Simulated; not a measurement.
Run report: SiNH₂F₂, geometry relaxation (part 1 of 2)

System: SiNH₂F₂, multiplicity 2.
Method: B3LYP/def2-SVP, UKS.

The geometry comes from this level: PBE0-D4/def2-TZVP. Figures and captions count atoms from 1; the log counts them from 0 in places.

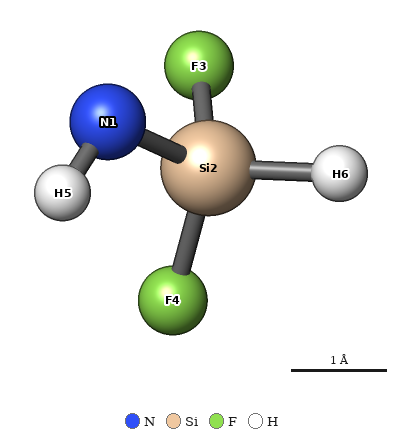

Figure 1. The input geometry (ball-and-stick view, seen at a tilt; atoms are numbered from 1 in the order of the input). Bond lengths as drawn: F–Si 1.58 to 1.59 Å, H–N 1.02 Å, H–Si 1.47 Å and N–Si 1.73 Å.

**The input**
```yaml
basis:
  gaussian:
    orbitals: def2-SVP
crystal:
  periodic: [false, false, false]
  atoms:
    - {symbol: "N", position_ang: [-0.025400, 1.001700, -0.903700]}
    - {symbol: Si, position_ang: [0.188000, -0.244900, 0.273000]}
    - {symbol: F, position_ang: [1.578700, -0.941400, -0.004700]}
    - {symbol: F, position_ang: [-0.908600, -1.390200, 0.207400]}
    - {symbol: H, position_ang: [-0.977800, 1.156700, -1.236500]}
    - {symbol: H, position_ang: [0.187200, 0.354100, 1.618300]}
magnetization:
  spin_polarized: true
  initial_magnetization: 1
hamiltonian:
  xc: {name: B3LYP}
relax: {}
```

Hardware: 1 thread of Arm Neoverse V2, 24 GiB of memory available, shared host.

Command:
```bash
dft run molecule.yaml --threads 1 --pin off --max-ram 3480MiB --events-out events.jsonl --progress --plain --runs-dir runs
```

**What the program printed**
```
The last accepted step is kept in runs//last_step.txt (removed where the run ends without a failure and the disk answers)
Functional definition: B3LYP
  name "B3LYP"
  parameter a0 = 0.2
  parameter ax = 0.72
  parameter ac = 0.81
  exchange = (1 - a0 - ax)*slater_x + ax*b88_x + a0*exact_x
  correlation = (1 - ac)*vwn_rpa_c + ac*lyp_c
709 factors; integrals over basis functions are off by at most 4.6e-4 eV
mean field evaluation 1: about -14823.0610 eV, gradient 3.7e1 eV
mean field evaluation 2: about -14817.9660 eV, gradient 5.3e1 eV
mean field evaluation 4: about -14828.0890 eV, gradient 1.6e0 eV
mean field evaluation 8: about -14828.1079 eV, gradient 1.1e-1 eV
mean field evaluation 16: about -14828.1086 eV, gradient 7.7e-4 eV
mean field -14828.10861534 eV, -544.9229407608 hartree, gradient 1.9e-5 eV, S^2 0.752697; 2 other end points of the search recorded, 0 dependent functions left out
the calculation of the forces begins
reference -14828.10881120 eV, -544.9229479584 hartree; 21, 20 occupied and 49, 50 virtual orbitals, 709 factors
relax step   1: F+E_penalty+E_count = -14828.10861534 eV  Δ(F+E_penalty+E_count) = +0.000e0 eV  max|allowed force component| = 1.090e0 eV/Å  Δτ_max = 0.0000 Å  (43 SCF iters, accepted)
these checks for a lower state are left out or cut short: starts, cluster_reference, orbital_swaps, neighbouring_geometries, increment
709 factors; integrals over basis functions are off by at most 4.7e-4 eV
mean field evaluation 32: about -14828.1373 eV, gradient 4.7e-5 eV
mean field -14828.13734391 eV, -544.9239965161 hartree, gradient 4.7e-5 eV, S^2 0.752733; 0 other end points of the search recorded, 0 dependent functions left out
[... from here on the field's lines of each further geometry are left out, up to the last ...]
relax step   2: F+E_penalty+E_count = -14828.13734391 eV  Δ(F+E_penalty+E_count) = -2.873e-2 eV  max|allowed force component| = 6.433e-1 eV/Å  Δτ_max = 0.0144 Å  (37 SCF iters, accepted)
relax step   3: F+E_penalty+E_count = -14828.14999061 eV  Δ(F+E_penalty+E_count) = -1.265e-2 eV  max|allowed force component| = 7.395e-2 eV/Å  Δτ_max = 0.0143 Å  (37 SCF iters, accepted)
relax step   4: F+E_penalty+E_count = -14828.15038695 eV  Δ(F+E_penalty+E_count) = -3.963e-4 eV  max|allowed force component| = 1.818e-2 eV/Å  Δτ_max = 0.0090 Å  (32 SCF iters, accepted)
relax step   5: F+E_penalty+E_count = -14828.15096920 eV  Δ(F+E_penalty+E_count) = -5.822e-4 eV  max|allowed force component| = 7.479e-2 eV/Å  Δτ_max = 0.0246 Å  (37 SCF iters, accepted)
relax step   6: F+E_penalty+E_count = -14828.15200168 eV  Δ(F+E_penalty+E_count) = -1.032e-3 eV  max|allowed force component| = 2.012e-2 eV/Å  Δτ_max = 0.0475 Å  (37 SCF iters, accepted)
relax step   7: F+E_penalty+E_count = -14828.15225652 eV  Δ(F+E_penalty+E_count) = -2.548e-4 eV  max|allowed force component| = 1.484e-2 eV/Å  Δτ_max = 0.0162 Å  (36 SCF iters, accepted)
relax step   8: F+E_penalty+E_count = -14828.15277549 eV  Δ(F+E_penalty+E_count) = -5.190e-4 eV  max|allowed force component| = 1.541e-2 eV/Å  Δτ_max = 0.0480 Å  (37 SCF iters, accepted)
relax step   9: F+E_penalty+E_count = -14828.14705794 eV  Δ(F+E_penalty+E_count) = +5.718e-3 eV  max|allowed force component| = 5.253e-1 eV/Å  Δτ_max = 0.0958 Å  (37 SCF iters, rejected (line search))
relax step  10: F+E_penalty+E_count = -14828.15302600 eV  Δ(F+E_penalty+E_count) = -2.505e-4 eV  max|allowed force component| = 1.716e-2 eV/Å  Δτ_max = 0.0284 Å  (36 SCF iters, accepted)
relax step  11: F+E_penalty+E_count = -14828.15291225 eV  Δ(F+E_penalty+E_count) = +1.138e-4 eV  max|allowed force component| = 1.400e-1 eV/Å  Δτ_max = 0.0482 Å  (37 SCF iters, rejected (line search))
relax step  12: F+E_penalty+E_count = -14828.15297833 eV  Δ(F+E_penalty+E_count) = +4.768e-5 eV  max|allowed force component| = 5.925e-2 eV/Å  Δτ_max = 0.0149 Å  (36 SCF iters, rejected (line search))
relax step  13: F+E_penalty+E_count = -14828.15307878 eV  Δ(F+E_penalty+E_count) = -5.277e-5 eV  max|allowed force component| = 2.332e-3 eV/Å  Δτ_max = 0.0073 Å  (32 SCF iters, accepted)
relax step  14: F+E_penalty+E_count = -14828.15306974 eV  Δ(F+E_penalty+E_count) = +9.040e-6 eV  max|allowed force component| = 1.075e-1 eV/Å  Δτ_max = 0.0460 Å  (37 SCF iters, rejected (line search))
relax step  15: F+E_penalty+E_count = -14828.15319100 eV  Δ(F+E_penalty+E_count) = -1.122e-4 eV  max|allowed force component| = 6.404e-3 eV/Å  Δτ_max = 0.0224 Å  (37 SCF iters, accepted)
relax step  16: F+E_penalty+E_count = -14828.15326356 eV  Δ(F+E_penalty+E_count) = -7.256e-5 eV  max|allowed force component| = 4.095e-2 eV/Å  Δτ_max = 0.0244 Å  (36 SCF iters, accepted)
relax step  17: F+E_penalty+E_count = -14828.15330464 eV  Δ(F+E_penalty+E_count) = -4.108e-5 eV  max|allowed force component| = 3.275e-2 eV/Å  Δτ_max = 0.0096 Å  (32 SCF iters, accepted)
relax step  18: F+E_penalty+E_count = -14828.15337530 eV  Δ(F+E_penalty+E_count) = -7.066e-5 eV  max|allowed force component| = 3.197e-2 eV/Å  Δτ_max = 0.0205 Å  (36 SCF iters, accepted)
relax step  19: F+E_penalty+E_count = -14828.15341415 eV  Δ(F+E_penalty+E_count) = -3.885e-5 eV  max|allowed force component| = 4.164e-2 eV/Å  Δτ_max = 0.0208 Å  (36 SCF iters, accepted)
relax step  20: F+E_penalty+E_count = -14828.15344318 eV  Δ(F+E_penalty+E_count) = -2.903e-5 eV  max|allowed force component| = 3.053e-2 eV/Å  Δτ_max = 0.0053 Å  (31 SCF iters, accepted)
relax step  21: F+E_penalty+E_count = -14828.15348971 eV  Δ(F+E_penalty+E_count) = -4.653e-5 eV  max|allowed force component| = 9.467e-3 eV/Å  Δτ_max = 0.0145 Å  (36 SCF iters, accepted)
relax step  22: F+E_penalty+E_count = -14828.15351938 eV  Δ(F+E_penalty+E_count) = -2.967e-5 eV  max|allowed force component| = 1.606e-2 eV/Å  Δτ_max = 0.0190 Å  (36 SCF iters, accepted)
relax step  23: F+E_penalty+E_count = -14828.15353669 eV  Δ(F+E_penalty+E_count) = -1.730e-5 eV  max|allowed force component| = 1.964e-2 eV/Å  Δτ_max = 0.0140 Å  (37 SCF iters, accepted)
relax step  24: F+E_penalty+E_count = -14828.15355073 eV  Δ(F+E_penalty+E_count) = -1.404e-5 eV  max|allowed force component| = 1.341e-2 eV/Å  Δτ_max = 0.0084 Å  (32 SCF iters, accepted)
the calculation of the forces begins
reference -14828.15376071 eV, -544.9245998225 hartree; 21, 20 occupied and 49, 50 virtual orbitals, 709 factors
relax step  25: F+E_penalty+E_count = -14828.15356578 eV  Δ(F+E_penalty+E_count) = -1.506e-5 eV  max|allowed force component| = 6.971e-3 eV/Å  Δτ_max = 0.0126 Å  (32 SCF iters, accepted)
709 factors; integrals over basis functions are off by at most 4.8e-4 eV
mean field evaluation 224: about -14827.5391 eV, gradient 5.1e0 eV
```

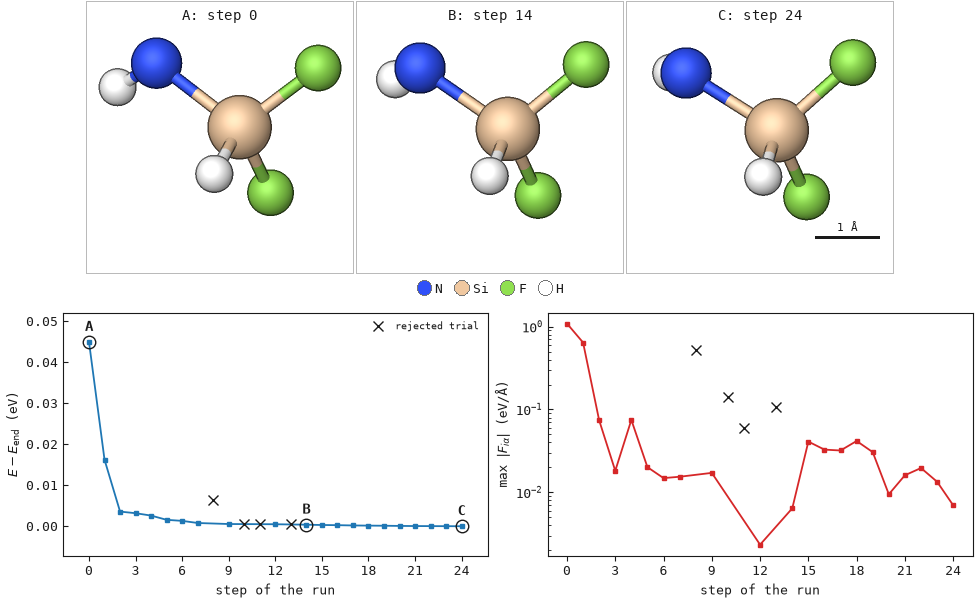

Figure 2. Frames of the relaxation (ball-and-stick view, seen at a tilt) above the curves, on which the letters mark them (the first geometry is step 0 here and step 1 in the log).

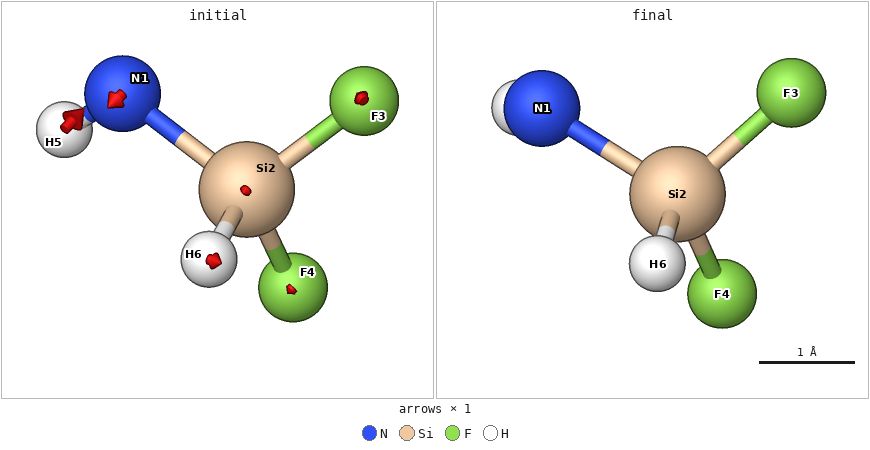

Figure 3. Before (left) and after (right) the relaxation, at one scale (ball-and-stick view, seen at a tilt). The red arrows give the displacements, at true length. The energy falls by 0.045 eV in 24 geometry steps. Largest force component: 1.1 eV/Å at the start, 0.007 eV/Å at the end. The line search rejected the trial steps at points 8, 10, 11, 13 (counted from 0) and went back. H5 moves most after the best rigid fit: 0.36 Å. By element the largest moves are H 0.36 Å, N 0.25 Å, F 0.15 Å, Si 0.08 Å. Among the contacts that change: Si2–F3 1.580 → 1.614 Å, Si2–F4 1.587 → 1.618 Å, N1–Si2 1.727 → 1.746 Å, N1–H5 1.021 → 1.030 Å. (Atoms are counted from 1 in the order of the input.)

```
mean field -14828.15356578 eV, -544.9245926591 hartree, gradient 2.1e-5 eV, S^2 0.752635; 3 other end points of the search recorded, 0 dependent functions left out
the calculation of the forces begins
reference -14828.15376071 eV, -544.9245998225 hartree; 21, 20 occupied and 49, 50 virtual orbitals, 709 factors
Total energy: -14828.15376071 eV, -544.9245998225 hartree
Atom 0 at    -0.144112     1.143819    -0.734305 Å, force    -0.006971    -0.004025    -0.006067 eV/Å
Atom 1 at     0.160194    -0.201542     0.335971 Å, force     0.003581     0.001025    -0.000215 eV/Å
Atom 2 at     1.544062    -0.882720    -0.140138 Å, force    -0.001380     0.000390     0.000286 eV/Å
Atom 3 at    -0.979203    -1.347949     0.257436 Å, force     0.000212     0.001578     0.000474 eV/Å
Atom 4 at    -0.816481     0.969452    -1.494587 Å, force     0.005381     0.002602     0.004797 eV/Å
Atom 5 at     0.277640     0.254940     1.729423 Å, force    -0.000824    -0.001569     0.000724 eV/Å
Dipole moment:    -0.231079     0.123470    -0.033581 e Å
```

**Trajectory as extended XYZ (Å, eV, eV/Å), 25 frames, from step=1 to step=25**
```
6
Properties=species:S:1:pos:R:3:forces:R:3 step=1 energy=-14828.10861
N    -0.0254    1.0017   -0.9037    0.2076   0.2215  -0.1322
Si    0.1880   -0.2449    0.2730   -0.1474   1.0523   0.4531
F     1.5787   -0.9414   -0.0047    1.0900  -0.5502  -0.2119
F    -0.9086   -1.3902    0.2074   -0.8402  -0.8469  -0.0582
H    -0.9778    1.1567   -1.2365   -0.3059   0.0734  -0.1432
H     0.1872    0.3541    1.6183   -0.0042   0.0499   0.0923
6
Properties=species:S:1:pos:R:3:forces:R:3 step=2 energy=-14828.13734
N    -0.0274    1.0080   -0.9039    0.0429   0.1265  -0.0924
Si    0.1898   -0.2447    0.2760   -0.1019   0.6433   0.2740
F     1.5915   -0.9480   -0.0055    0.5860  -0.3016  -0.1199
F    -0.9172   -1.3982    0.2083   -0.4577  -0.4742  -0.0340
H    -0.9831    1.1623   -1.2459   -0.0751   0.0062  -0.0410
H     0.1884    0.3566    1.6247    0.0059  -0.0002   0.0132
6
Properties=species:S:1:pos:R:3:forces:R:3 step=3 energy=-14828.14999
N    -0.0301    1.0187   -0.9015   -0.0027   0.0209  -0.0060
Si    0.1896   -0.2398    0.2816   -0.0243   0.0740   0.0337
F     1.6034   -0.9520   -0.0092    0.0314  -0.0256  -0.0140
F    -0.9294   -1.4046    0.2087   -0.0212  -0.0287  -0.0018
H    -0.9847    1.1590   -1.2597    0.0127  -0.0238   0.0016
H     0.1934    0.3547    1.6339    0.0042  -0.0167  -0.0134
6
Properties=species:S:1:pos:R:3:forces:R:3 step=4 energy=-14828.15039
N    -0.0307    1.0230   -0.8982   -0.0019   0.0181   0.0030
Si    0.1890   -0.2371    0.2836   -0.0033  -0.0021   0.0052
F     1.6026   -0.9513   -0.0121   -0.0131   0.0008  -0.0027
F    -0.9314   -1.4025    0.2085    0.0090   0.0092   0.0026
H    -0.9833    1.1522   -1.2655    0.0075  -0.0182  -0.0033
H     0.1958    0.3516    1.6375    0.0019  -0.0078  -0.0049
6
Properties=species:S:1:pos:R:3:forces:R:3 step=5 energy=-14828.15097
N    -0.0327    1.0348   -0.8875   -0.0352   0.0160   0.0009
Si    0.1881   -0.2318    0.2880    0.0200  -0.0748  -0.0225
F     1.5991   -0.9490   -0.0200   -0.0446   0.0257   0.0080
F    -0.9353   -1.3957    0.2084    0.0275   0.0391   0.0082
H    -0.9790    1.1341   -1.2815    0.0332  -0.0098   0.0021
H     0.2019    0.3437    1.6464   -0.0009   0.0038   0.0033
```

Run time: the run behind this (6 atoms in its input) took 91 s (wall time) on one thread of Arm Neoverse V2. The machine was shared, so the time is rough. The program was a development build.
